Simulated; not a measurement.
**C2H7FSi (SiHMe2F): density, localisation and related maps**

The calculation's input:

```
crystal:
  periodic: [false, false, false]
  atoms:
    - {symbol: Si, position_ang: [-0.284350, -0.482934, 0.439695]}
    - {symbol: H, position_ang: [-0.319539, -0.549242, 1.944165]}
    - {symbol: C, position_ang: [1.482145, -0.550267, -0.187602]}
    - {symbol: H, position_ang: [1.984158, -1.487242, 0.128593]}
    - {symbol: H, position_ang: [2.071805, 0.302962, 0.208006]}
    - {symbol: H, position_ang: [1.509696, -0.501830, -1.295737]}
    - {symbol: C, position_ang: [-1.199355, 1.031716, -0.182332]}
    - {symbol: H, position_ang: [-2.252483, 1.036715, 0.164846]}
    - {symbol: H, position_ang: [-1.202115, 1.060768, -1.291533]}
    - {symbol: H, position_ang: [-0.714600, 1.960841, 0.183653]}
    - {symbol: F, position_ang: [-1.075382, -1.821499, -0.111731]}
basis:
  gaussian: {orbitals: def2-TZVP, initial_orbitals: start.molden}
hamiltonian: {xc: pbe0, dispersion: d4}
scf: {omitted_lower_state_checks: [starts]}
output: {orbitals: {seedname: orbitals}}
```

Run with:

```sh
dft run in.yaml --threads 4 --pin off --events-out ev --progress --plain --max-ram 3916MiB
```

Geometry: PBE-D4/def2-SVP.

The calculation used RKS PBE0-D4/def2-TZVP.

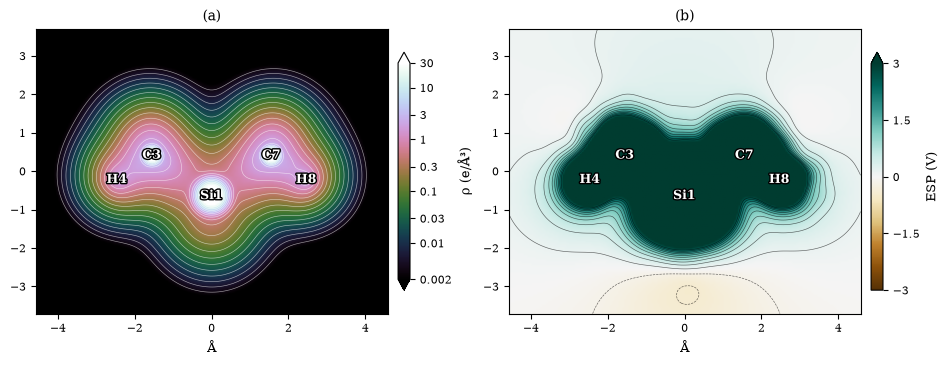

Figure 1. (a) total electron density; (b) electrostatic potential on the plane of atoms Si1, C7 and H8.

Question: Describe what can be read from this map.

Answer: Atoms in the plane: Si, C and H. C–Si (1.88 Å): ρ at the midpoint is about 0.97 e/Å³. C–H (1.11 Å): ρ at the midpoint is about 1.9 e/Å³. In this plane, outside the dense part of the molecule, the potential is most negative (−0.4 V) near F11, which lies off the plane.

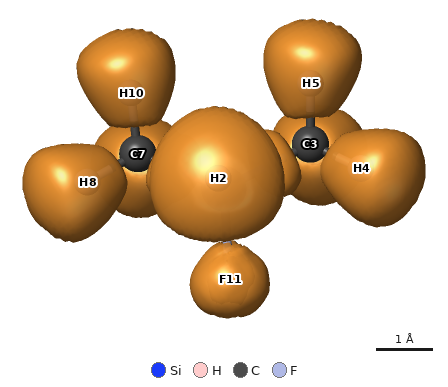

Figure 2. Isosurface of the ELF at 0.8 (orange), seen at an oblique angle. Only the valence region is drawn (cores and ρ < 0.01 e/Å³ removed).

Question: What do the ELF domains correspond to?

Answer: The surface consists of two regions between bonded C–Si atoms (shared pairs), seven regions around hydrogen nuclei and one region wrapped around F (its lone pairs, merged into a ring or cap).


Si–F (1.65 Å): the ELF peaks at about 0.85 in the valence shell of F, 0.6 Å from its nucleus, and is about 0.60 at the midpoint. C–Si (1.88 Å): the ELF peaks at about 0.95 between the atoms: localised, covalent bonding.

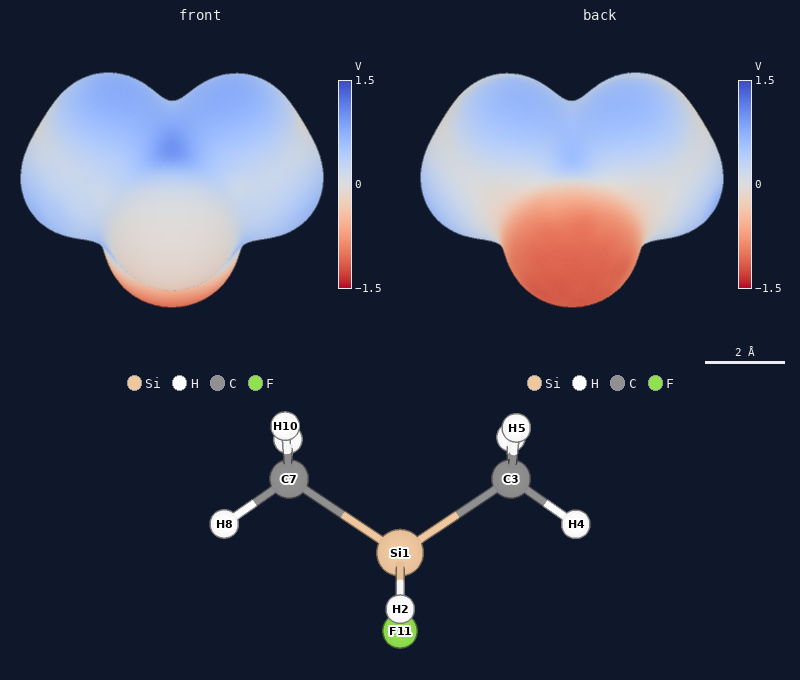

Figure 3. The molecular electrostatic potential painted on the density surface at 0.001 e/bohr³, seen from the front and from behind; the colour scale runs from red (negative) to blue (positive). The bare structure is drawn below in the same view.

Question: Describe the electrostatic potential map.

Answer: The most negative region (about −1.1 V) lies over F11, the most positive (about +0.9 V) over Si1.

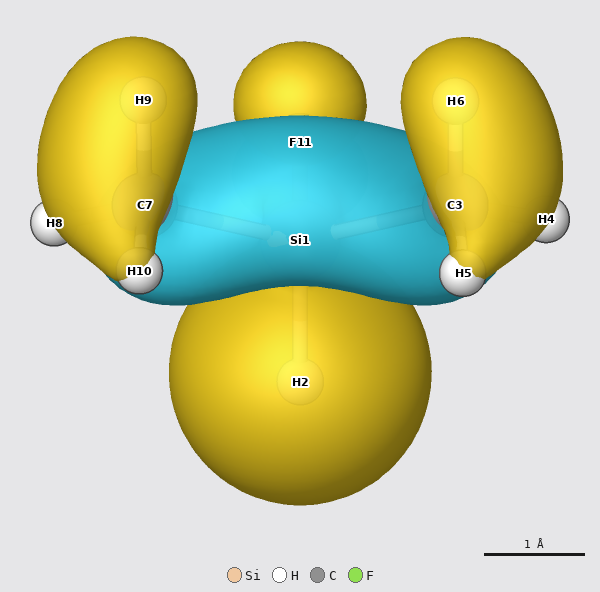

Figure 4. The HOMO−1 at ±0.08 Å⁻³ᐟ² (yellow and cyan are the two phases), seen from one side.

Question: Where does this orbital lie, and at what energy?

Answer: By Hirshfeld shares it lies mainly on H2 (about 30 %), Si1 (about 30 %), C3 (about 10 %), C7 (about 10 %) and F11 (about 10 %). Its energy is −8.97 eV.

Run time: the PBE0-D4/def2-TZVP single point behind this (11 atoms in its input) took 1.5 s of wall time on 4 threads of Arm Neoverse V1. The host was shared, so the time is rough. The program was a development build.
